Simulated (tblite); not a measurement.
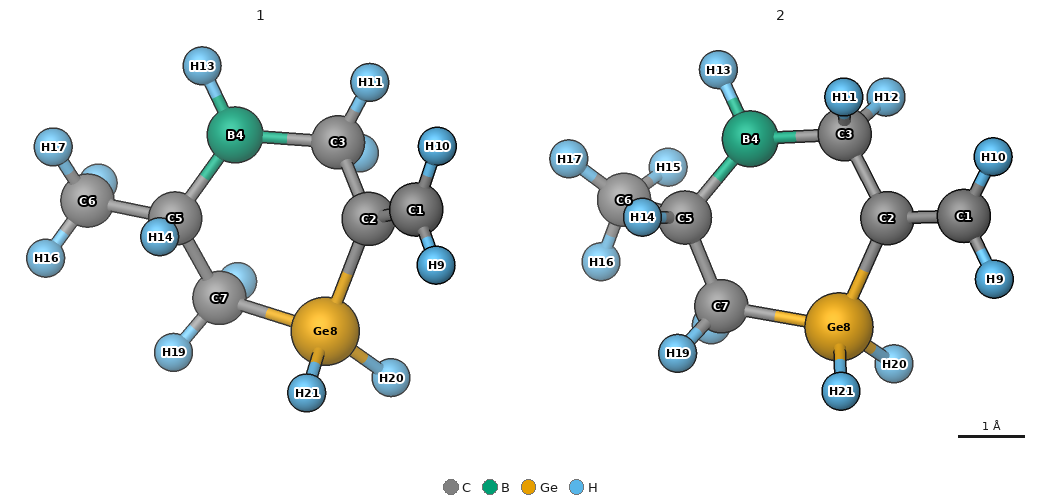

Two geometries of C6H13BGe, drawn at one scale. One is the start of a relaxation, the other its converged end. Style: ball-and-stick. Shown at a tilt.

All numbers below come from tblite 0.8.0, GFN2-xTB geometry optimisation, gas phase. 

**Which one is relaxed?**

Structure 1 is the relaxed one. An H atom moves most after the best rigid fit: 1.31 Å. Largest moves by element: H 1.31 Å, C 0.65 Å, Ge 0.13 Å, B 0.10 Å. Among the contacts that change: C–Ge 1.907 → 1.977 Å, C–Ge 1.900 → 1.958 Å, C–C 1.484 → 1.535 Å, Ge–H 1.555 → 1.508 Å. Bond angles that change, for instance: C–C–Ge 122.9° → 113.3°, B–C–C 105.2° → 113.8°, C–B–C 129.1° → 121.6°. Among other motions, torsion angles change about C–C by about 55°, B–C by about 55°, C–C by about 40°. The energy falls by 92.4 kJ/mol in 125 geometry steps.

Time and hardware: the GFN2-xTB geometry optimisation behind this (21 atoms in its input) took 1.8 s of wall time on one thread of Arm Neoverse N1, with a peak memory of 0.18 GiB. The host was shared with other jobs.
